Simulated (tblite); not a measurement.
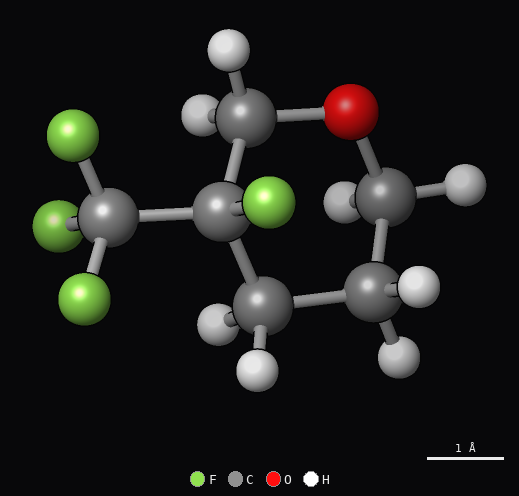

This is the input geometry for a relaxation of C6H8F4O. Style: ball-and-stick. Shown at a tilt.

Level of theory: GFN2-xTB geometry optimisation, gas phase (tblite 0.8.0).

```xyz
19

F    -3.0159    0.9488   -0.1628
C    -2.2314   -0.1348   -0.1993
F    -2.8200   -1.1109    0.5410
F    -2.1913   -0.5649   -1.4825
C    -0.8274    0.1643    0.3308
F    -0.9113    0.6009    1.6191
C     0.0614   -1.0775    0.3122
C     1.5154   -0.7150    0.6373
C     1.9990    0.3909   -0.2824
O     1.1552    1.5418   -0.1532
C    -0.2082    1.2822   -0.5171
H     0.0178   -1.5719   -0.6640
H    -0.3031   -1.8016    1.0683
H     1.5736   -0.3842    1.6727
H     2.1464   -1.5934    0.5329
H     2.0103    0.0720   -1.3185
H     3.0126    0.6917   -0.0047
H    -0.7523    2.2143   -0.3561
H    -0.2407    1.0566   -1.5810
```

Predict the outcome.

The largest move after the best rigid fit is that of H16, 0.056 Å. Largest moves by element: H 0.056 Å, C 0.044 Å, F 0.041 Å, O 0.011 Å. Among the contacts that change: O10–C11 1.435 → 1.396 Å, C2–F3 1.359 → 1.335 Å, C9–O10 1.433 → 1.413 Å, C5–F6 1.363 → 1.382 Å. Among the angles between lasting bonds that change: C5–C11–H19 112.2° → 107.9°, C2–C5–F6 109.5° → 106.0°, O10–C11–H19 108.3° → 111.0°. After 34 geometry steps the energy has fallen by 11.4 kJ/mol.

Final geometry:

```xyz
19

F    -3.0069    0.9315   -0.1684
C    -2.2114   -0.1405   -0.1858
F    -2.8160   -1.0957    0.5244
F    -2.1756   -0.5724   -1.4584
C    -0.7951    0.1652    0.3287
F    -0.9488    0.5952    1.6333
C     0.0692   -1.0963    0.3096
C     1.5105   -0.7192    0.6506
C     1.9782    0.3931   -0.2869
O     1.1627    1.5401   -0.1609
C    -0.1669    1.2956   -0.5082
H     0.0167   -1.5367   -0.6885
H    -0.3286   -1.8131    1.0304
H     1.5539   -0.3559    1.6784
H     2.1584   -1.5897    0.5563
H     1.9662    0.0386   -1.3293
H     2.9854    0.7249   -0.0317
H    -0.7088    2.2274   -0.3295
H    -0.2530    1.0172   -1.5714
```

After the run, drawn alike:

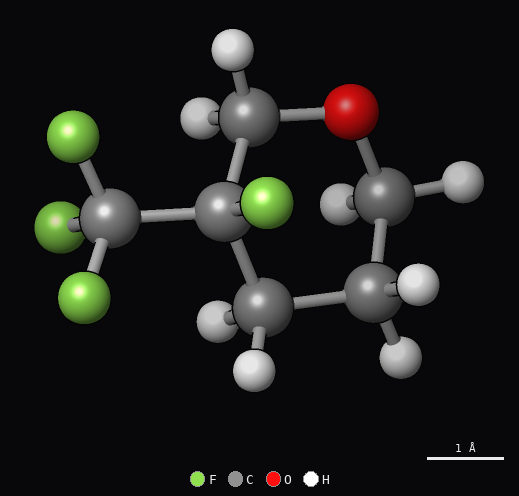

Cost: the GFN2-xTB geometry optimisation behind this (19 atoms in its input) needed 0.39 s of wall time on one thread of Arm Neoverse N1, with a peak memory of 0.18 GiB. The host was shared with other jobs.
